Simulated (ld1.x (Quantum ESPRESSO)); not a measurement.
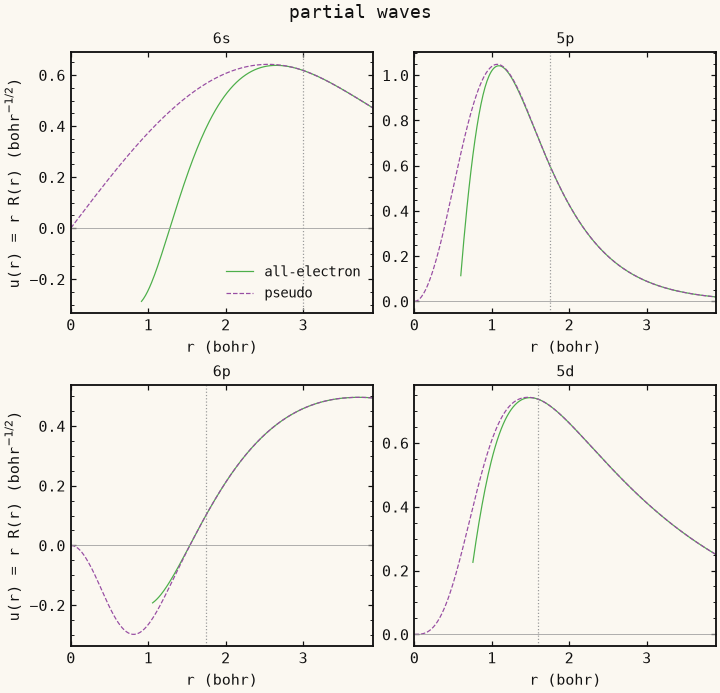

Figure 1. Pseudo-waves (dashed) against the all-electron radial functions (solid). Dotted lines mark the matching radii. The innermost oscillations of some all-electron curves aren't drawn. Pseudo-waves: 6s has no node; 5p has no node; 6p has a node at about 1.5 bohr; 5d has no node. A node in 6p is allowed, since a lower shell of the same l is also in the valence.

**W: pseudopotential generation**

System: tungsten (W, Z = 74), core [Kr] 4d10 4f14 5s2, reference valence 5p6 5d4 6s2 6p0, valence charge 12.
Method: PAW potential, PBEsol, scalar-relativistic, made with ld1.x (Quantum ESPRESSO) 7.5.

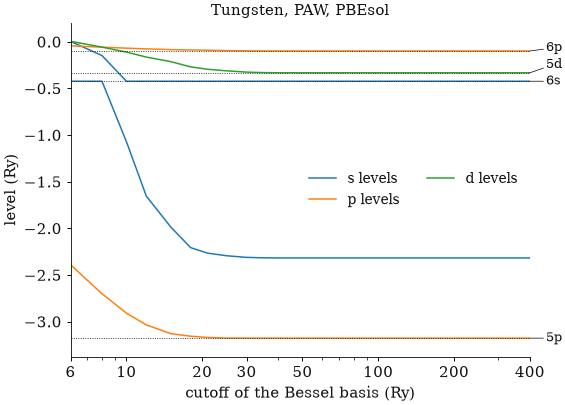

Figure 2. The pseudo-atom Hamiltonian at the reference potential is diagonalised in spherical Bessel functions (20 bohr box) up to the cutoff. Curves: the lowest levels of each channel that holds a bound state. Dotted lines: the all-electron valence levels.

- Ghost states: ghost state below the valence levels: s at -31.5 eV. A ghost is a state of the pseudo-atom that lies below a valence level of its channel, or is bound in a channel without one, and matches no all-electron valence level; bound levels above the valence ones can be real empty states. In Ry: s -2.32.
- All-electron valence levels: 6s: -0.42 Ry; 5p: -3.2 Ry; 6p: -0.10 Ry; 5d: -0.33 Ry.
- Onset of the ghost: the lowest s curve lies clearly below the lowest valence level of its channel from about 10 Ry on and ends at -2.32 Ry.

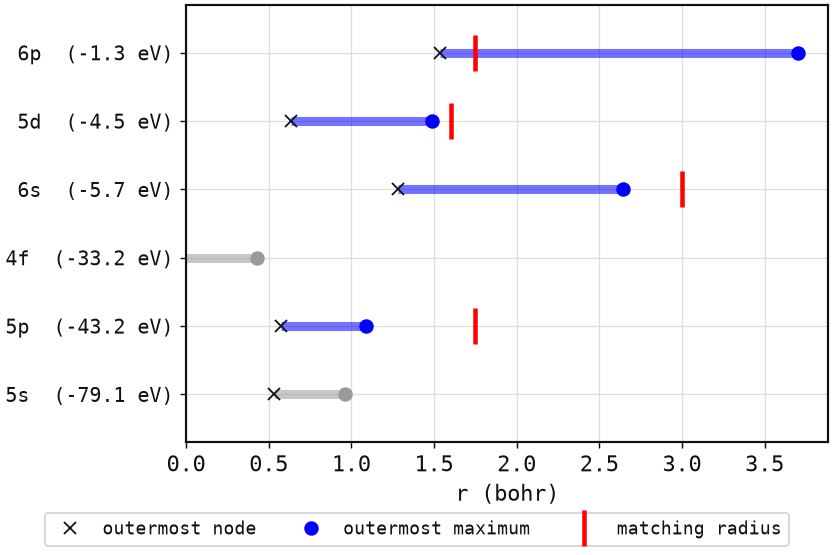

Figure 3. Outer shells of the all-electron reference atom: each bar runs from the outermost node (or the nucleus) to the outermost maximum of u(r); the tick is the radius chosen for the pseudo-wave. Shells without a tick have no pseudo-wave of their own. Levels, nodes and maxima are from ld1.x, scalar-relativistic.

- Radii against the shells: 5p: 1.75 bohr, outside the maximum; 6s: 3.00 bohr, outside the maximum; 5d: 1.60 bohr, outside the maximum; 6p: 1.75 bohr, between node and maximum.

Input and output of the run follow.

The input:
```
 &input
   title='W', zed=74., rel=1, dft='PBESOL', iswitch=3,
   config='[Xe] 4f14 5d4 6s2 6p0',
   nld=3, rlderiv=3.25, eminld=-5.0, emaxld=5.0, deld=0.02
 /
 &inputp
   pseudotype=3, lpaw=.true., tm=.true., lloc=-1, rcloc=2.05,
   nlcc=.true., new_core_ps=.true.,
   which_augfun='PSQ', rmatch_augfun_nc=.true.,
   file_pseudopw='W.UPF', file_wfcaegen='ae.wfc', file_wfcncgen='nc.wfc', file_beta='beta', file_chi='chi', file_wfcusgen='us.wfc'
 /
6
6S  1  0   2.00   0.00  2.20  3.00  0.0
6S  1  0   0.00   0.05  2.20  3.00  0.0
5P  2  1   6.00   0.00  1.65  1.75  0.0
6P  3  1   0.00   0.00  1.65  1.75  0.0
5D  3  2   4.00   0.00  1.20  1.60  0.0
5D  3  2   0.00   4.10  1.20  1.60  0.0
 &test
   configts(1)='5p6 5d4 6s2 6p0'
 /
```

Input of the test run:
```
 &input
   title='W', zed=74., rel=1, dft='PBESOL', iswitch=2,
   config='[Xe] 4f14 5d4 6s2 6p0'
 /
 &test
   file_pseudo='W.UPF', nconf=8,
   configts(1)='5p6 5d4 6s2 6p0',
   configts(2)='5p6 5d4 6s1 6p0',
   configts(3)='5p6 5d4 6s0 6p0',
   configts(4)='5p6 5d3 6s0 6p0',
   configts(5)='5p6 5d3 6s2 6p1',
   configts(6)='5p6 5d4 6s1.5 6p0',
   configts(7)='5p6 5d4 6s0 6p2',
   configts(8)='5p6 5d4.5 6s1.5 6p0'
 /
```

Command:
```bash
ld1.x < W.in > W.out
```

Log:
```
     Program LD1 v.7.5
     --------------------------- All-electron run ----------------------------

     W
     scalar relativistic calculation

     atomic number is 74.00
     dft =PBESOL   lsd =0 sic =0 latt =0  beta=0.20 tr2=1.0E-14
     Exchange-correlation= PBESOL
                           (   1   4  10   8   0   0   0)
     mesh =1273 r(mesh) =  99.08072 a.u. xmin = -7.00 dx = 0.01250
     1 Ry =  13.60569312 eV, c = 137.03599908

     n l     nl                  e(Ry)          e(Ha)          e(eV)
     1 0     1S 1( 2.00)     -5106.1401     -2553.0700    -69472.5750
     2 0     2S 1( 2.00)      -881.3270      -440.6635    -11991.0646
     2 1     2P 1( 6.00)      -770.7920      -385.3960    -10487.1593
     3 0     3S 1( 2.00)      -202.9587      -101.4793     -2761.3933
     3 1     3P 1( 6.00)      -170.2322       -85.1161     -2316.1277
     4 0     4S 1( 2.00)       -41.8458       -20.9229      -569.3409
     4 1     4P 1( 6.00)       -31.1112       -15.5556      -423.2890
     3 2     3D 1(10.00)      -132.5923       -66.2962     -1804.0105
     5 0     5S 1( 2.00)        -5.8143        -2.9071       -79.1074
     5 1     5P 1( 6.00)        -3.1767        -1.5883       -43.2212
     4 2     4D 1(10.00)       -17.5123        -8.7561      -238.2667
     4 3     4F 1(14.00)        -2.4430        -1.2215       -33.2382
     5 2     5D 1( 4.00)        -0.3316        -0.1658        -4.5117
     6 0     6S 1( 2.00)        -0.4223        -0.2112        -5.7458
     6 1     6P 1( 0.00)        -0.0979        -0.0489        -1.3315

     final scf error:  2.3E-15 reached in  33 iterations

     Etot =  -32275.537659 Ry,  -16137.768830 Ha, -439131.060773 eV

     Ekin =   35567.121355 Ry,   17783.560677 Ha,  483915.338422 eV
     Encl =  -79818.466412 Ry,  -39909.233206 Ha,-1085985.559547 eV
     Eh   =   12611.683664 Ry,    6305.841832 Ha,  171590.697692 eV
     Exc  =    -635.876266 Ry,    -317.938133 Ha,   -8651.537340 eV

     normalization and overlap integrals

     s(1S/1S) =  1.000000  <r> =   0.0183  <r2> =    0.0005  r(max) =   0.0115
     s(2S/2S) =  1.000000  <r> =   0.0776  <r2> =    0.0071  r(max) =   0.0653
     s(2P/2P) =  1.000000  <r> =   0.0694  <r2> =    0.0059  r(max) =   0.0541
     s(3S/3S) =  1.000000  <r> =   0.2011  <r2> =    0.0462  r(max) =   0.1842
     s(3P/3P) =  1.000000  <r> =   0.2014  <r2> =    0.0470  r(max) =   0.1842
     s(4S/4S) =  1.000000  <r> =   0.4496  <r2> =    0.2282  r(max) =   0.4204
     s(4P/4P) =  1.000000  <r> =   0.4781  <r2> =    0.2601  r(max) =   0.4419
     s(3D/3D) =  1.000000  <r> =   0.1824  <r2> =    0.0390  r(max) =   0.1490
     s(5S/5S) =  1.000000  <r> =   1.0667  <r2> =    1.2791  r(max) =   0.9593
     s(5P/5P) =  1.000000  <r> =   1.2493  <r2> =    1.7719  r(max) =   1.0870
     s(4D/4D) =  1.000000  <r> =   0.5115  <r2> =    0.3032  r(max) =   0.4531
     s(4F/4F) =  1.000000  <r> =   0.6078  <r2> =    0.4646  r(max) =   0.4310
     s(5D/5D) =  1.000000  <r> =   2.0716  <r2> =    5.2601  r(max) =   1.4858
     s(6S/6S) =  1.000000  <r> =   3.1621  <r2> =   11.4190  r(max) =   2.6404
     s(6P/6P) =  1.000000  <r> =   4.7859  <r2> =   27.0086  r(max) =   3.7004

     ------------------------ End of All-electron run ------------------------

     --------------------- Generating PAW atomic setup --------------------

      Generating local potential from pseudized AE potential:
      Matching radius rcloc =   2.0500

      Local pseudo, rcloc= 2.056 Estimated cut-off energy=     5.93 Ry

      Computing core charge for nlcc:

       r > 0.92 : true rho core
      Core charge pseudized with two Bessel functions
      Integrated core pseudo-charge :  24.03
      Wfc-us  6S rcutus= 2.992  Estimated cut-off energy=     5.18 Ry
      Wfc-us  6S rcutus= 2.992  Estimated cut-off energy=     6.12 Ry
      Wfc-us  5P rcutus= 1.770  Estimated cut-off energy=    26.78 Ry
      Wfc-us  6P rcutus= 1.770  Estimated cut-off energy=    47.21 Ry
      Wfc-us  5D rcutus= 1.601  Estimated cut-off energy=    43.54 Ry
      Wfc-us  5D rcutus= 1.601  Estimated cut-off energy=    61.17 Ry

     Required augmentation: PSQ   radius:    3.000000

     Q pseudized with Bessel functions
     Expected ecutrho=     278.4118 due to l1=  2   l2=  2

     Estimated PAW energy = -710.135188 Ryd

     The PAW screened D coefficients
     1.48576     1.21671     0.00000     0.00000     0.00000     0.00000
     1.21671     0.99886     0.00000     0.00000     0.00000     0.00000
     0.00000     0.00000    -0.63045     0.01911     0.00000     0.00000
     0.00000     0.00000     0.01911    -0.03270     0.00000     0.00000
     0.00000     0.00000     0.00000     0.00000    -0.36807    -0.41587
     0.00000     0.00000     0.00000     0.00000    -0.41587    -0.49538

     The PAW descreened D coefficients (US)
     0.60873     0.47126     0.00000     0.00000     0.00000     0.00000
     0.47126     0.36491     0.00000     0.00000     0.00000     0.00000
     0.00000     0.00000    -1.24088    -0.63482     0.00000     0.00000
     0.00000     0.00000    -0.63482    -0.33947     0.00000     0.00000
     0.00000     0.00000     0.00000     0.00000    -0.47333    -0.54730
     0.00000     0.00000     0.00000     0.00000    -0.54730    -0.67025

     ------------------- End of pseudopotential generation -------------------

     --------------------------- All-electron run ----------------------------

     W
     scalar relativistic calculation

     atomic number is 74.00
     dft = SLA  PW   PSX  PSC   lsd =0 sic =0 latt =0  beta=0.20 tr2=1.0E-14
     Exchange-correlation=  SLA  PW   PSX  PSC
                           (   1   4  10   8   0   0   0)
     mesh =1273 r(mesh) =  99.08072 a.u. xmin = -7.00 dx = 0.01250
     1 Ry =  13.60569312 eV, c = 137.03599908

     n l     nl                  e(Ry)          e(Ha)          e(eV)
     1 0     1S 1( 2.00)     -5106.1401     -2553.0700    -69472.5750
     2 0     2S 1( 2.00)      -881.3270      -440.6635    -11991.0646
     2 1     2P 1( 6.00)      -770.7920      -385.3960    -10487.1593
     3 0     3S 1( 2.00)      -202.9587      -101.4793     -2761.3933
     3 1     3P 1( 6.00)      -170.2322       -85.1161     -2316.1277
     4 0     4S 1( 2.00)       -41.8458       -20.9229      -569.3409
     4 1     4P 1( 6.00)       -31.1112       -15.5556      -423.2890
     3 2     3D 1(10.00)      -132.5923       -66.2962     -1804.0105
     5 0     5S 1( 2.00)        -5.8143        -2.9071       -79.1074
     5 1     5P 1( 6.00)        -3.1767        -1.5883       -43.2212
     4 2     4D 1(10.00)       -17.5123        -8.7561      -238.2667
     4 3     4F 1(14.00)        -2.4430        -1.2215       -33.2382
     5 2     5D 1( 4.00)        -0.3316        -0.1658        -4.5117
     6 0     6S 1( 2.00)        -0.4223        -0.2112        -5.7458
     6 1     6P 1( 0.00)        -0.0979        -0.0489        -1.3315

     final scf error:  2.3E-15 reached in  33 iterations

     Etot =  -32275.537659 Ry,  -16137.768830 Ha, -439131.060773 eV

     Ekin =   35567.121355 Ry,   17783.560677 Ha,  483915.338422 eV
     Encl =  -79818.466412 Ry,  -39909.233206 Ha,-1085985.559547 eV
     Eh   =   12611.683664 Ry,    6305.841832 Ha,  171590.697692 eV
     Exc  =    -635.876266 Ry,    -317.938133 Ha,   -8651.537340 eV

     normalization and overlap integrals

     s(1S/1S) =  1.000000  <r> =   0.0183  <r2> =    0.0005  r(max) =   0.0115
     s(2S/2S) =  1.000000  <r> =   0.0776  <r2> =    0.0071  r(max) =   0.0653
     s(2P/2P) =  1.000000  <r> =   0.0694  <r2> =    0.0059  r(max) =   0.0541
     s(3S/3S) =  1.000000  <r> =   0.2011  <r2> =    0.0462  r(max) =   0.1842
     s(3P/3P) =  1.000000  <r> =   0.2014  <r2> =    0.0470  r(max) =   0.1842
     s(4S/4S) =  1.000000  <r> =   0.4496  <r2> =    0.2282  r(max) =   0.4204
     s(4P/4P) =  1.000000  <r> =   0.4781  <r2> =    0.2601  r(max) =   0.4419
     s(3D/3D) =  1.000000  <r> =   0.1824  <r2> =    0.0390  r(max) =   0.1490
     s(5S/5S) =  1.000000  <r> =   1.0667  <r2> =    1.2791  r(max) =   0.9593
     s(5P/5P) =  1.000000  <r> =   1.2493  <r2> =    1.7719  r(max) =   1.0870
     s(4D/4D) =  1.000000  <r> =   0.5115  <r2> =    0.3032  r(max) =   0.4531
     s(4F/4F) =  1.000000  <r> =   0.6078  <r2> =    0.4646  r(max) =   0.4310
     s(5D/5D) =  1.000000  <r> =   2.0716  <r2> =    5.2601  r(max) =   1.4858
     s(6S/6S) =  1.000000  <r> =   3.1621  <r2> =   11.4190  r(max) =   2.6404
     s(6P/6P) =  1.000000  <r> =   4.7859  <r2> =   27.0086  r(max) =   3.7004

     ------------------------ End of All-electron run ------------------------

     Computing logarithmic derivative in   3.24529
     Computing logarithmic derivative in   3.24529
     Computing the partial wave expansion
     R is outside the sphere for l=    0 j= 0.00
     R is outside the sphere for l=    0 j= 0.00
     R is outside the sphere for l=    1 j= 0.00
     R is outside the sphere for l=    1 j= 0.00
     R is outside the sphere for l=    2 j= 0.00
     R is outside the sphere for l=    2 j= 0.00

     ---------------------- Testing the pseudopotential ----------------------

     W
     scalar relativistic calculation

     atomic number is 74.00   valence charge is 12.00
     dft = SLA  PW   PSX  PSC   lsd =0 sic =0 latt =0  beta=0.20 tr2=1.0E-14
     mesh =1273 r(mesh) =  99.08072 xmin = -7.00 dx = 0.01250

     n l     nl             e AE (Ry)        e PS (Ry)    De AE-PS (Ry)
     2 1     5P   1( 6.00)       -3.17670       -3.17670       -0.00000
     3 2     5D   1( 4.00)       -0.33160       -0.33160        0.00000
     1 0     6S   1( 2.00)       -0.42231       -0.42231        0.00000
     3 1     6P   1( 0.00)       -0.09787       -0.09786       -0.00000

     eps = 2.6E-15  iter =  3

     Etot =  -32275.537659 Ry,  -16137.768830 Ha, -439131.060773 eV
     Etotps =  -710.135190 Ry,    -355.067595 Ha,   -9661.881468 eV

     Ekin =     189.103250 Ry,      94.551625 Ha,    2572.880781 eV
     Encl =    -337.164803 Ry,    -168.582402 Ha,   -4587.360843 eV
     Ehrt =      73.802630 Ry,      36.901315 Ha,    1004.135940 eV
     Ecxc =    -635.876267 Ry,    -317.938133 Ha,   -8651.537347 eV
     (Ecc =     -73.071690 Ry,     -36.535845 Ha,    -994.190995 eV)

     ---------------------- End of pseudopotential test ----------------------
```

Output of the test run (extracts):
```
     ---------------------- Testing the pseudopotential ----------------------

     W
     scalar relativistic calculation

     atomic number is 74.00   valence charge is 12.00
     dft =SLA  PW   PSX  PSC   lsd =0 sic =0 latt =0  beta=0.20 tr2=1.0E-14
     mesh =1273 r(mesh) =  99.08072 xmin = -7.00 dx = 0.01250

     n l     nl             e AE (Ry)        e PS (Ry)    De AE-PS (Ry)
     2 1     5P   1( 6.00)       -3.17670       -3.17670       -0.00000
     3 2     5D   1( 4.00)       -0.33160       -0.33160        0.00000
     1 0     6S   1( 2.00)       -0.42231       -0.42231        0.00000
     3 1     6P   1( 0.00)       -0.09787       -0.09786       -0.00000

     eps = 2.6E-15  iter =  3

     Etot =  -32275.537659 Ry,  -16137.768830 Ha, -439131.060774 eV
     Etotps =  -710.135190 Ry,    -355.067595 Ha,   -9661.881468 eV

     Ekin =     189.103250 Ry,      94.551625 Ha,    2572.880781 eV
     Encl =    -337.164803 Ry,    -168.582402 Ha,   -4587.360843 eV
     Ehrt =      73.802630 Ry,      36.901315 Ha,    1004.135940 eV
     Ecxc =    -635.876267 Ry,    -317.938133 Ha,   -8651.537347 eV
     (Ecc =     -73.071690 Ry,     -36.535845 Ha,    -994.190995 eV)

     ---------------------- End of pseudopotential test ----------------------

     ---------------------- Testing the pseudopotential ----------------------

     W
     scalar relativistic calculation

     atomic number is 74.00   valence charge is 12.00
     dft =SLA  PW   PSX  PSC   lsd =0 sic =0 latt =0  beta=0.20 tr2=1.0E-14
     mesh =1273 r(mesh) =  99.08072 xmin = -7.00 dx = 0.01250

     n l     nl             e AE (Ry)        e PS (Ry)    De AE-PS (Ry)
     2 1     5P   1( 6.00)       -3.73018       -3.72972       -0.00047
     3 2     5D   1( 4.00)       -0.86540       -0.86534       -0.00007
     1 0     6S   1( 1.00)       -0.89848       -0.89851        0.00003
     3 1     6P   1( 0.00)       -0.49824       -0.49829        0.00005

     eps = 1.9E-15  iter = 12

     Etot =  -32274.881712 Ry,  -16137.440856 Ha, -439122.136149 eV
     Etotps =  -709.478992 Ry,    -354.739496 Ha,   -9652.953441 eV
     dEtot_ae =       0.655948 Ry
     dEtot_ps =       0.656198 Ry,   Delta E=      -0.000250 Ry

     Ekin =     188.392093 Ry,      94.196047 Ha,    2563.205007 eV
     Encl =    -329.883090 Ry,    -164.941545 Ha,   -4488.288093 eV
     Ehrt =      67.518018 Ry,      33.759009 Ha,     918.629434 eV
     Ecxc =    -635.506013 Ry,    -317.753006 Ha,   -8646.499789 eV
     (Ecc =     -73.071690 Ry,     -36.535845 Ha,    -994.190995 eV)

     ---------------------- End of pseudopotential test ----------------------

     ---------------------- Testing the pseudopotential ----------------------

     W
     scalar relativistic calculation

     atomic number is 74.00   valence charge is 12.00
     dft =SLA  PW   PSX  PSC   lsd =0 sic =0 latt =0  beta=0.20 tr2=1.0E-14
     mesh =1273 r(mesh) =  99.08072 xmin = -7.00 dx = 0.01250

     n l     nl             e AE (Ry)        e PS (Ry)    De AE-PS (Ry)
     2 1     5P   1( 6.00)       -4.36014       -4.36015        0.00001
     3 2     5D   1( 4.00)       -1.46302       -1.46316        0.00014
     1 0     6S   1( 0.00)       -1.41469       -1.41484        0.00015
     3 1     6P   1( 0.00)       -0.94600       -0.94616        0.00017

     eps = 2.8E-16  iter =  6

     Etot =  -32273.728137 Ry,  -16136.864069 Ha, -439106.440969 eV
     Etotps =  -708.324971 Ry,    -354.162486 Ha,   -9637.252192 eV
     dEtot_ae =       1.809522 Ry
     dEtot_ps =       1.810218 Ry,   Delta E=      -0.000696 Ry

     Ekin =     186.953245 Ry,      93.476622 Ha,    2543.628473 eV
     Encl =    -321.140605 Ry,    -160.570303 Ha,   -4369.340524 eV
     Ehrt =      60.960742 Ry,      30.480371 Ha,     829.413144 eV
     Ecxc =    -635.098352 Ry,    -317.549176 Ha,   -8640.953285 eV
     (Ecc =     -73.071690 Ry,     -36.535845 Ha,    -994.190995 eV)

     ---------------------- End of pseudopotential test ----------------------
```

Results in brief:

- outcome: generated, with a ghost state
- cutoffs needed: 40 Ry and 60 Ry (the cutoffs, on a coarse ladder, from which the occupation-weighted sum of valence levels, in a spherical-Bessel basis at the reference potential, stays within 10 and 1 mRy of its value at 400 Ry); ghost states and empty shells don't enter this sum
- ghost test: ghost state below the valence levels: s at -31.5 eV (spherical-Bessel basis up to 400 Ry, 20 bohr box)
- configuration tests: test run stopped at test 3 of 7 (negative rho)
- lowest eigenvalue of the overlap operator S in a Bessel basis (separate test): 0.21 (p channel)
- density cutoff estimated by the generator: 278 Ry
- largest excitation error among the tests solved: -9.5 meV (all-electron minus pseudo) for 5p6 5d4 6s0 6p0
- range over which the phases arctan(r u′/u) at the test radius agree within 0.05 rad (a looser test near the poles than one of phase shifts): p: up to about 3.6 Ry; d: over the whole range computed; s: not judged, the stored energies step over a narrow level
- hardware: 1 CPU thread, shared host
- wall time: 2 s

Remarks:

The potential has a bound ghost state, so it can't be used as it stands.
